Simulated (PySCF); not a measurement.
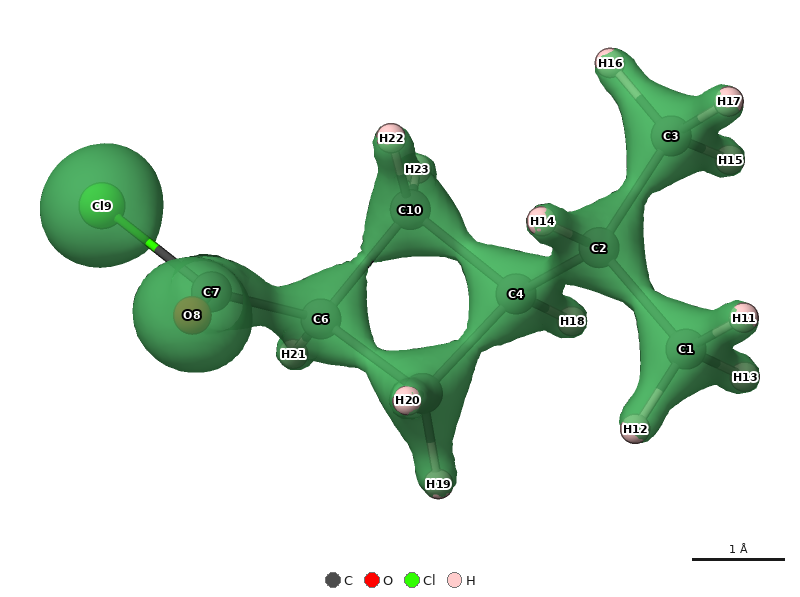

Figure 1: C8H13ClO. Isosurface of the total electron density at 1.5 e/Å³ (green), seen at a tilt.

Geometry: GFN2-xTB.

All numbers below come from PBE0/pcSseg-1, SCF density, gas phase, non-relativistic (PySCF).

```xyz
23

C    -2.2142   -1.0985   -0.1705
C    -1.2538    0.0756   -0.3474
C    -1.9955    1.4005   -0.1830
C    -0.1133   -0.0238    0.6612
C     0.8701   -1.1962    0.4855
C     2.0506   -0.2183    0.5958
C     3.0371   -0.2577   -0.5116
O     3.0247   -0.9030   -1.5040
Cl    4.3452    0.9221   -0.2446
C     1.0552    0.9646    0.4916
H    -3.0141   -1.0499   -0.9053
H    -1.6933   -2.0447   -0.2919
H    -2.6588   -1.0761    0.8222
H    -0.8282    0.0325   -1.3561
H    -2.4375    1.4657    0.8090
H    -1.3199    2.2421   -0.3134
H    -2.7916    1.4832   -0.9189
H    -0.5215    0.0112    1.6730
H     0.8357   -1.9754    1.2425
H     0.8171   -1.6494   -0.5023
H     2.5650   -0.2411    1.5555
H     1.0714    1.4331   -0.4904
H     1.1648    1.7303    1.2547
```

Question: Which contacts does the surface bridge?

Answer: At this value the surface falls into two separate pieces. It bridges the sampled C–O (1.18 Å), C–C (1.48 Å) and C–H (1.09 Å) contacts, where the density stays above the isovalue. It is pinched off along the sampled C–Cl (1.78 Å) contacts. On the grid the lowest density along these lines, outside the cores, is 3 e/Å³ (C–O, 1.18 Å), 1.8 e/Å³ (C–C, 1.48 Å), 1.3 e/Å³ (C–Cl, 1.78 Å) and 1.9 e/Å³ (C–H, 1.09 Å).

The PBE0/pcSseg-1 NMR shielding run behind this (23 atoms in its input) took 3.2 min of wall time on one thread (processor not recorded).
